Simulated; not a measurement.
# What CsPbCl3 (model cell, started as cubic perovskite with Pb in the octahedra) distorts into, part 2 of 3

Which phase does CsPbCl3 (model cell, started as cubic perovskite with Pb in the octahedra) fall into along its unstable mode, and how much energy does it gain?

DFT PBEsol, scalar-relativistic, plane waves, PAW.

So far. Step 4 (The mode frozen in, largest atomic shift 0.22 Å): The run ends at a pressure of 0.04 GPa, with forces up to 0.026 eV/Å. Step 5 (Energy along the mode, all amplitudes (two of the runs …): The lowest of the steps tried is at 0.22 Å, 1.13 meV/atom below the parent; the bottom of the well need not coincide with a step.

### Step 6. Relaxing from the distorted cell

Starting from the lowest point found, all atoms and the cell are let go, so that strain and other modes of the same symmetry can join in.

File input.yaml:

```yaml
crystal:
  lattice:
    - [5.6255042697, 0.0, 0.0]
    - [0.0, 5.6255042697, 0.0]
    - [0.0, 0.0, 5.6255042697]
  atoms:
    - { symbol: Cs, position: [0.0, -0.0303392, 0.0] }
    - { symbol: Pb, position: [0.5, 0.5052158253, 0.5] }
    - { symbol: Cl, position: [0.5, 0.5391076052, 0.0] }
    - { symbol: Cl, position: [0.5, 0.0050436354, 0.5] }
    - { symbol: Cl, position: [0.0, 0.5391076052, 0.5] }
kpoints:
  mp_grid: { grid: [4, 4, 4] }
hamiltonian:
  xc: pbesol
scf:
  occupations: { method: fixed }
output:
  forces: true
  stress: true
  eigenvalues: true
relax:
  adjacent_minimum: "off"
  f_tol: 0.002
  max_steps: 120
  cell: { stress_tol: 0.03 }
```

Run with:

```
> dft run input.yaml --threads 8 --pin off --max-ram 14336MiB --backend cpu --events-out ev --progress --plain --runs-dir out
```

Numbers of over 12 decimals in the logs are rounded to 6 here.

Log:

```text
[...]
Crystal: 5 atoms, lattice volume = 178.026 Å³
Basis set: ecut = 420 eV, 3431 PW (Γ), exchange–correlation on 80×80×80 points (8 copies of the dense FFT grid, shifted against one another)
Bands: 27, of which v1, the nominal top of the filled ones, is band 22 counted from 1 (21 counted from 0)
Symmetry: 8 space group operations
[...]
k-points: 18 of 64 (time reversal used)
[...]
SCF iter   1: F=—  HF=-20530.614931 eV  |F-HF|=—  |Δ(HF+E_count)|=         —  Δρ=2.97e-3  dr2=2.47e-2  ethr=1.77e-3  ⟨swp⟩=5.1  Hψ=2025  notcnv=0  defer=49
[...]
SCF iter   6: F=-20530.607030 eV  HF=-20530.607030 eV  |F-HF|=1.24e-8  |Δ(HF+E_count)|=   1.05e-6  Δρ=2.20e-6  dr2=1.33e-8  ethr=2.27e-10  ⟨swp⟩=13.3  Hψ=3070  notcnv=0
SCF 1 converged in 6 iterations: F = -20530.607030 eV  dr2 = 1.33e-8
[...]
relax step   1: F+E_penalty+E_count = -20530.60703013 eV  Δ(F+E_penalty+E_count) = +0.000e0 eV  max|allowed force component| = 2.612e-2 eV/Å  Δτ_max = 0.0000 Å  P = +0.042 GPa  Ω = 178.026 Å³  (6 SCF iters, dr2 threshold 1.00e-7 eV, accepted)
Crystal: 5 atoms, lattice volume = 178.320 Å³
[...]
iter 1 solved again at ethr=1.38e-6 eV; its pass at ethr=3.10e-3 eV (dr2=6.07e-4 eV) is discarded
[...]
SCF iter   5: F=-20530.608017 eV  HF=-20530.608017 eV  |F-HF|=2.44e-8  |Δ(HF+E_count)|=   2.93e-7  Δρ=2.77e-6  dr2=1.66e-8  ethr=2.60e-10  ⟨swp⟩=11.1  Hψ=3057  notcnv=0
SCF 2 converged in 5 iterations: F = -20530.608017 eV  dr2 = 1.66e-8
relax step   2: F+E_penalty+E_count = -20530.60801681 eV  Δ(F+E_penalty+E_count) = -9.867e-4 eV  max|allowed force component| = 2.060e-2 eV/Å  Δτ_max = 0.0126 Å  P = +0.021 GPa  Ω = 178.320 Å³  energy of the carried Pulay correction = -8.518e-6 eV  (5 SCF iters, dr2 threshold 1.15e-7 eV, accepted)
Crystal: 5 atoms, lattice volume = 178.647 Å³
Basis set: ecut = 420 eV, 3439 PW (Γ), exchange–correlation on 80×80×80 points (8 copies of the dense FFT grid, shifted against one another)
[...]
SCF iter   6: F=-20530.608538 eV  HF=-20530.608538 eV  |F-HF|=3.29e-9  |Δ(HF+E_count)|=   8.92e-8  Δρ=8.48e-7  dr2=1.88e-9  ethr=6.03e-11  ⟨swp⟩=10.6  Hψ=2867  notcnv=0
SCF 3 converged in 6 iterations: F = -20530.608538 eV  dr2 = 1.88e-9
relax step   3: F+E_penalty+E_count = -20530.60853825 eV  Δ(F+E_penalty+E_count) = -5.214e-4 eV  max|allowed force component| = 1.318e-2 eV/Å  Δτ_max = 0.0224 Å  P = +0.002 GPa  Ω = 178.647 Å³  energy of the carried Pulay correction = -1.801e-5 eV  (6 SCF iters, dr2 threshold 2.65e-8 eV, accepted)
[...]
relax step   4: F+E_penalty+E_count = -20530.60893165 eV  Δ(F+E_penalty+E_count) = -3.934e-4 eV  max|allowed force component| = 1.186e-2 eV/Å  Δτ_max = 0.0229 Å  P = -0.037 GPa  Ω = 178.999 Å³  energy of the carried Pulay correction = -2.819e-5 eV  (6 SCF iters, dr2 threshold 1.08e-8 eV, accepted)
[...]
relax step   5: F+E_penalty+E_count = -20530.60908282 eV  Δ(F+E_penalty+E_count) = -1.512e-4 eV  max|allowed force component| = 5.653e-3 eV/Å  Δτ_max = 0.0368 Å  P = +0.036 GPa  Ω = 178.771 Å³  energy of the carried Pulay correction = -2.161e-5 eV  (6 SCF iters, dr2 threshold 1.07e-8 eV, accepted)
[...]
relax step   6: F+E_penalty+E_count = -20530.60914163 eV  Δ(F+E_penalty+E_count) = -5.881e-5 eV  max|allowed force component| = 8.462e-4 eV/Å  Δτ_max = 0.0089 Å  P = +0.003 GPa  Ω = 178.938 Å³  energy of the carried Pulay correction = -2.643e-5 eV  (6 SCF iters, dr2 threshold 4.56e-9 eV, accepted)
[...]
relax step   7: F+E_penalty+E_count = -20530.60914337 eV  Δ(F+E_penalty+E_count) = -1.732e-6 eV  max|allowed force component| = 1.732e-4 eV/Å  Δτ_max = 0.0022 Å  P = +0.001 GPa  Ω = 178.942 Å³  energy of the carried Pulay correction = -2.654e-5 eV  (7 SCF iters, accepted)
[...]
SCF iter   1: F=—  HF=-20530.609176 eV  |F-HF|=—  |Δ(HF+E_count)|=         —  Δρ=7.88e-6  dr2=8.12e-9  ethr=1.35e-7  ⟨swp⟩=3.2  Hψ=3496  notcnv=0  defer=52
eigensolver tolerance schedule: the retry pair's looser diagonalisation over-reported the residual by 7298.90 of it (diagonalisation noise at 0.46 of the residual, at the tolerance the schedule requests for it); recorded, not acted on — ethr = c·dr2/N_el stays at c = 1.0e-1
[...]
SCF iter   2: F=—  HF=-20530.609171 eV  |F-HF|=—  |Δ(HF+E_count)|=   5.05e-6  Δρ=3.96e-6  dr2=1.68e-9  ethr=1.84e-11  ⟨swp⟩=3.0  Hψ=1069  notcnv=0  defer=49
[...]
SCF iter   4: F=-20530.609172 eV  HF=-20530.609172 eV  |F-HF|=1.09e-11  |Δ(HF+E_count)|=   2.88e-8  Δρ=2.55e-8  dr2=6.86e-13  ethr=1.00e-12  ⟨swp⟩=14.7  Hψ=3483  notcnv=0
SCF 8 converged in 4 iterations: F = -20530.609172 eV  dr2 = 6.86e-13
relax step   8: F+E_penalty+E_count = -20530.60917207 eV  Δ(F+E_penalty+E_count) = -2.870e-5 eV  max|allowed force component| = 1.724e-4 eV/Å  Δτ_max = 0.0000 Å  P = +0.001 GPa  Ω = 178.942 Å³  stress off target by 6.60e-4 GPa  SCF on the basis re-selected at this cell (its energy is not comparable with the rows above)  (4 SCF iters)
basis re-selected at this cell: Δ(F+E_penalty+E_count) = -2.870e-5 eV, ΔP = +0.000 GPa vs the last step (what re-selecting the basis moved, of the pressure what is left beyond the Pulay correction that the steps carried, after the strain that the cell walked since its last selection, with what the two solves' SCF thresholds leave and, on support functions, any second-order correction that the steps lacked; it is no m [...]
SCF converged after 4 iterations
Free energy (F): -20530.609172 eV
[...]
Internal energy: -20530.609172 eV  (E = F + TS)
E sigma→0 (E₀):  -20530.609172 eV
Fermi energy:    3.595250 eV
[...]
--- Forces (eV/Å), atoms counted from 1 ---
  atom   1  Cs    -0.00000000     0.00001349     0.00000000
  atom   2  Pb    -0.00000000    -0.00017237     0.00000000
  atom   3  Cl     0.00000000     0.00002981     0.00000000
  atom   4  Cl     0.00000000     0.00009945     0.00000000
  atom   5  Cl    -0.00000000     0.00002981     0.00000000
  max |Σ_I F_I| component: 1.96e-7 eV/Å
--- Stress (GPa, compression-positive) ---
        0.000660      -0.000000       0.000000
       -0.000000       0.000474       0.000000
        0.000000       0.000000       0.000660
  P = ⅓ Tr σ = 0.0006 GPa (0.006 kbar)
--- Band table (eV; the first three rows and the last of 18) ---
  k-point 0: bands = [... 18 lower, 1.2256, 1.3437, 1.3859, 1.3859, 7.1014, 8.2219, 8.2503, 8.9359, ... 1 higher]
  k-point 1: bands = [... 18 lower, 1.2283, 1.2842, 1.3453, 1.4874, 7.5594, 8.1584, 8.5525, 8.6854, ... 1 higher]
  k-point 2: bands = [... 18 lower, 1.2551, 1.2750, 1.3040, 2.0969, 6.7022, 8.3929, 8.7746, 8.9408, ... 1 higher]
  k-point 17: bands = [... 18 lower, 1.6081, 1.6817, 1.6817, 3.5953, 5.6450, 5.6450, 5.7524, 8.8324, ... 1 higher]
--- Relaxed structure (7 steps of the walk, 7 accepted, 1 SCFs on fresh bases) ---
  F+E_penalty+E_count = -20530.60917207 eV   max|allowed force component| = 1.724e-4 eV/Å   (the final SCF, on the basis selected at the relaxed cell)
  cell:  # Å, volume = 178.9417 Å³
    - [5.623407, 0, 0.0]
    - [0, 5.658646, 0.0]
    - [0.0, 0.0, 5.623407]
  atoms:
    - { symbol: Cs, position: [0, -0.045210, 0.0] }
    - { symbol: Pb, position: [0.500000, 0.508595, 0.500000] }
    - { symbol: Cl, position: [0.500000, 0.543162, 0.0] }
    - { symbol: Cl, position: [0.500000, 0.00842596, 0.500000] }
    - { symbol: Cl, position: [0, 0.543162, 0.500000] }
```

Run time: 46 s. Hardware: 8 threads of AMD EPYC 7R43, shared host; peak memory 0.68 GiB.

Relaxation path:

```csv
step,energy less that of the first step (eV),largest force component (eV/Å),pressure (GPa),volume (Å³)
1,0.0000,0.0261,0.04,178.03
2,-0.0010,0.0206,0.02,178.32
3,-0.0015,0.0132,0.00,178.65
4,-0.0019,0.0119,-0.04,179.00
5,-0.0021,0.0057,0.04,178.77
6,-0.0021,0.0008,0.00,178.94
7,-0.0021,0.0002,0.00,178.94
8*,-0.0021,0.0002,0.00,178.94
```

Relaxation steps marked * repeat the geometry before them on a plane-wave basis chosen anew for their cell, so energy and pressure can jump there.

The run keeps the 8 symmetry operations that it works with, so distortions that break them were not tested.

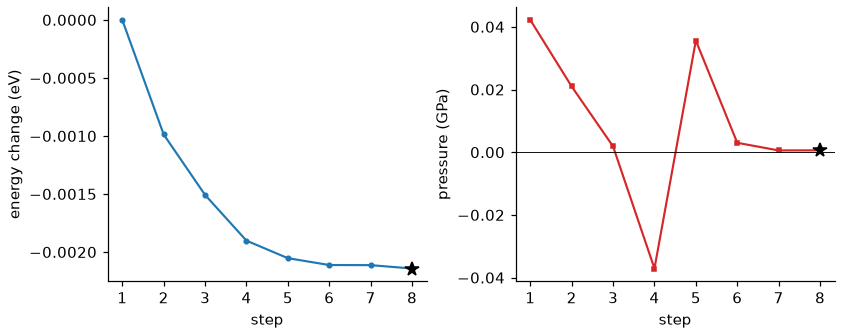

Energy and pressure along the relaxation. Stars mark steps on a basis chosen anew.

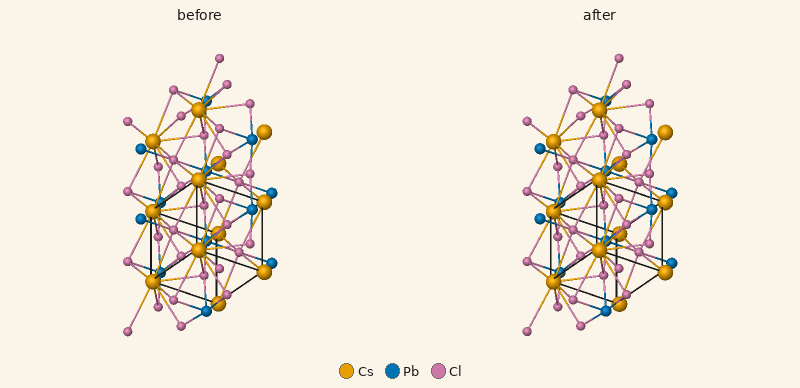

Before and after, at one scale.

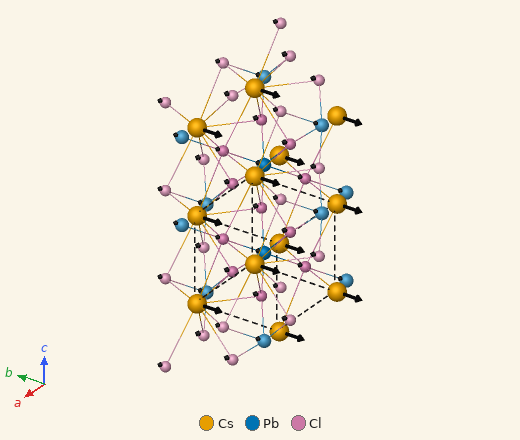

Displacements in the relaxation, exaggerated, measured against the changing cell; the longest in the cell stands for 0.08 Å. 1×1×2 cells are drawn. Some periodic images of atoms are drawn too.

```csv
"conventional cell, symmetrised",before,after,change
a (Å),5.626,5.623,-0.0 %
b (Å),5.626,5.623,-0.0 %
c (Å),5.626,5.659,+0.6 %
volume (Å³/atom),35.61,35.79,+0.5 %
```

The atoms that moved most (Å, as changes of fractional coordinates times the final cell):

```csv
atom,dx,dy,dz,length
Cs1,0.000,-0.084,0.000,0.084
Cl3,0.000,0.023,0.000,0.023
Cl5,0.000,0.023,0.000,0.023
Cl4,0.000,0.019,0.000,0.019
Pb2,0.000,0.019,0.000,0.019
```

This step gave:

```yaml
pressure: 5.98e-4 GPa
gap_on_the_k_mesh: 2.050 eV
volume_per_atom: 35.79 Å³
```

The distorted start has space group P4mm; the relaxation ends in P4mm.

[end of part 2 of 3]

[Logs are printed without paths, hosts, clocks, repeated set-up lines and the standing remarks that a program may print on its own settings, such as how far it seeks lower states.]

[Hosts, paths, dates, database ids (printed as entryN), source tags and the programs' standing remarks are cut or masked in the printed files.]
